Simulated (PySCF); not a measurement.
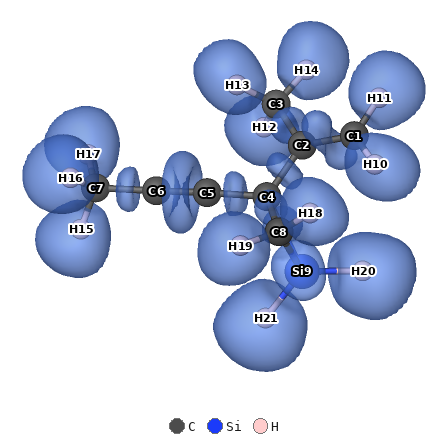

The picture shows: C₈H₁₂Si (SMILES C=C(C)[C@]1(C#CC)C[SiH2]1). Isosurface of the ELF at 0.8 (blue), seen at a tilt. Core shells and regions of very low density are left out.

Geometry: GFN2-xTB.

Method: PBE0/pcSseg-1, SCF density, gas phase, non-relativistic (PySCF 2.14.0).

Input

```
{"job": {"kind": "nmr", "xc": "PBE0", "basis": "pcSseg-1"}, "charge": 0, "multiplicity": 1}
C     -2.553913     0.932993    -0.062055
C     -1.272379     0.756036     0.245703
C     -0.573730     1.675051     1.205105
C     -0.450396    -0.355404    -0.275957
C      0.961262    -0.198698    -0.144852
C      2.155877    -0.097309    -0.065060
C      3.593552     0.037571     0.043931
C     -0.883072    -1.098345    -1.556961
Si    -1.124529    -2.151768    -0.030222
H     -3.092761     0.287507    -0.733609
H     -3.117816     1.750628     0.353315
H     -0.131231     1.101352     2.019011
H      0.235070     2.203291     0.700810
H     -1.265572     2.403628     1.620061
H      4.041760    -0.919322     0.314081
H      4.016423     0.366949    -0.906031
H      3.843181     0.770067     0.812065
H     -1.718346    -0.668016    -2.090155
H     -0.062571    -1.326124    -2.225438
H     -2.451566    -2.250781     0.546055
H     -0.158166    -3.202362     0.229733
```

Command:

```sh
OMP_NUM_THREADS=1 python probes_run.py task.json out
```

> Identify the bonds, lone pairs and shells in this picture.

At this value the surface marks out seven regions between bonded C–C atoms (shared pairs), one region between bonded C–Si atoms (shared pairs), twelve regions around hydrogen nuclei and one region on Si in which the atom's valence shell and bonds are merged.

Values along some short contacts:
C–C (1.20 Å): the ELF peaks at about 0.85 between the atoms: a short, multiple covalent bond. C–Si (1.87 Å): the ELF peaks at about 0.85 between the atoms: a covalent bond.

The PBE0/pcSseg-1 NMR shielding run behind this (21 atoms in its input) took 1.8 min on one thread of Arm Neoverse N1, with a peak memory of 0.91 GiB. The host was shared with other jobs, which can slow a run.
